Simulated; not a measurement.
# Lu4C3: one candidate of a structure search

Where does this trial cell of Lu4C3 go when cell and atoms are let free?

Program: an electronic-structure code. Level of theory: DFT PBE, scalar-relativistic, plane waves, PAW. These are calculated values, not measurements.

### 1 The starting structure

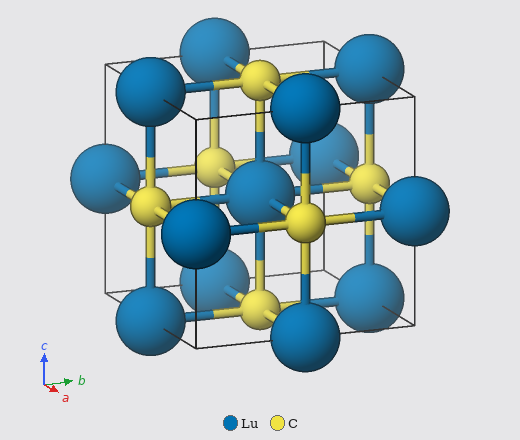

Start, viewed slightly off an axis; lutetium blue, carbon yellow. Atoms on the faces are drawn again on the opposite ones.

Coordinates:

```
CELL_PARAMETERS angstrom
4.75241 0.00000 0.00000
0.00000 4.75241 0.00000
0.00000 0.00000 4.75241
ATOMIC_POSITIONS crystal
Lu 0.50000 0.50000 0.50000
Lu 0.50000 0.00000 0.00000
Lu 0.00000 0.50000 0.00000
Lu 0.00000 0.00000 0.50000
C 0.50000 0.50000 0.00000
C 0.00000 0.50000 0.50000
C 0.50000 0.00000 0.50000
```

Recipe of the guess: species swapped into a database cell of W3N4 (Pm-3m, No. 221), with C on the W sites and Lu on the N sites. Its size is a rough estimate.

### 2 Probe: one point on a coarse mesh

input.yaml reads:

```yaml
crystal:
  lattice:
    - [4.75240759, 0.0, 0.0]
    - [0.0, 4.75240759, 0.0]
    - [0.0, 0.0, 4.75240759]
  atoms:
    - { symbol: Lu, position: [0.5, 0.5, 0.5] }
    - { symbol: Lu, position: [0.5, 0.0, 0.0] }
    - { symbol: Lu, position: [0.0, 0.5, 0.0] }
    - { symbol: Lu, position: [0.0, 0.0, 0.5] }
    - { symbol: C, position: [0.5, 0.5, 0.0] }
    - { symbol: C, position: [0.0, 0.5, 0.5] }
    - { symbol: C, position: [0.5, 0.0, 0.5] }
basis:
  ecutwfc: 420
kpoints:
  mp_grid: { grid: [4, 4, 4] }
hamiltonian:
  xc: pbe
scf:
  occupations: { method: gaussian, width: 0.1 }
  lower_state_search: "off"
output:
  forces: true
  stress: true
  eigenvalues: true
```

Launch:

```bash
$ dft run input.yaml --threads 1 --pin off --max-ram 2048MiB --backend cpu --events-out ev --progress --plain --runs-dir out
```

Log, cut to the lines that bear on the results:

```text
[...]
SCF converged after 10 iterations
Free energy (F): -59683.686407 eV
[...]
E sigma→0 (E₀):  -59683.670935 eV
Entropy (-TS):   -0.030946 eV (-4.421 meV/atom)
Fermi energy:    15.990055 eV
[...]
--- Forces (eV/Å), atoms counted from 1 ---
  atom   1  Lu     0.00000000    -0.00000000    -0.00000000
  atom   2  Lu    -0.00000000    -0.00000000    -0.00000000
  atom   3  Lu     0.00000000    -0.00000000     0.00000000
  atom   4  Lu     0.00000000    -0.00000000     0.00000000
  atom   5  C      0.00000000    -0.00000000    -0.00000000
  atom   6  C      0.00000000     0.00000000    -0.00000000
  atom   7  C      0.00000000    -0.00000000    -0.00000000
[...]
--- Stress (GPa, compression-positive) ---
       12.273581       0.000000      -0.000000
        0.000000      12.273581       0.000000
        0.000000      -0.000000      12.273581
  P = ⅓ Tr σ = 12.2736 GPa (122.736 kbar)
--- Band table (eV; the first three rows and the last of 10) ---
[...]
```

Run time: 6.7 s. Hardware: 1 thread of Intel Xeon Platinum 8259CL at 2.50GHz (Skylake/Cascade Lake), shared host; peak memory 0.45 GiB.

Read-out: pressure 12.3 GPa, largest force 0.00 eV/Å, gap on this mesh none (metal). A cheap, loose relaxation comes first.

[end of part 1 of 3]
